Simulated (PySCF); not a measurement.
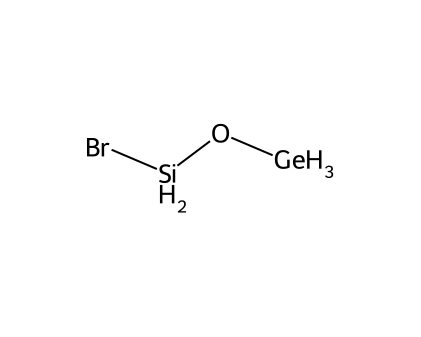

The drawing above gives the connectivity. Computed geometry: PBE0-D3(BJ)/def2-SVP optimisation. No frequency run is at hand to confirm it as a minimum.

What does the molecule look like in three dimensions?

It has 9 atoms: 1 bromine, 1 germanium, 5 hydrogen, 1 oxygen and 1 silicon (BrGeH5OSi). SMILES: `[GeH3][O][SiH2]Br`. Among its groups: Si–H bond, Si–O bond. This geometry has C1 symmetry. Coordination: 1 Ge tetrahedral; 1 O bent; 1 Si tetrahedral.

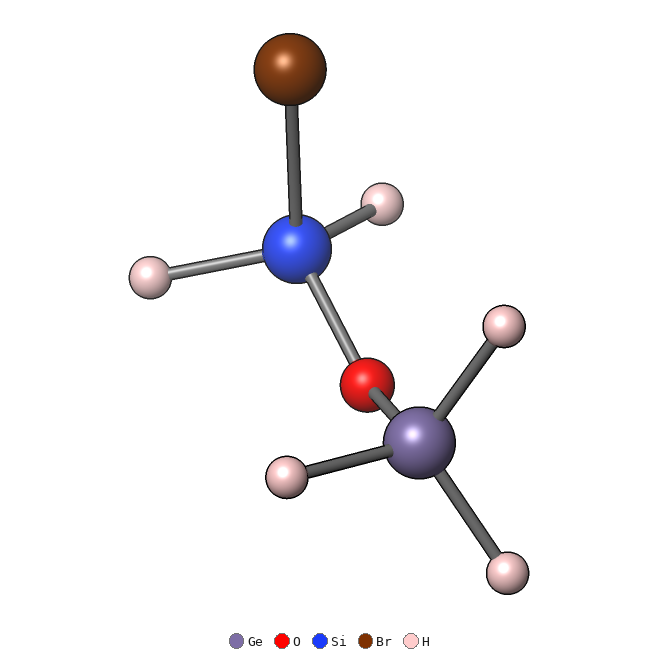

Timing: the PBE0-D3(BJ)/def2-SVP geometry optimisation behind this (9 atoms in its input) needed 82 s (wall time) on one thread of Arm Neoverse V2, with a peak memory of 0.51 GiB. The host was shared, so the time is rough.
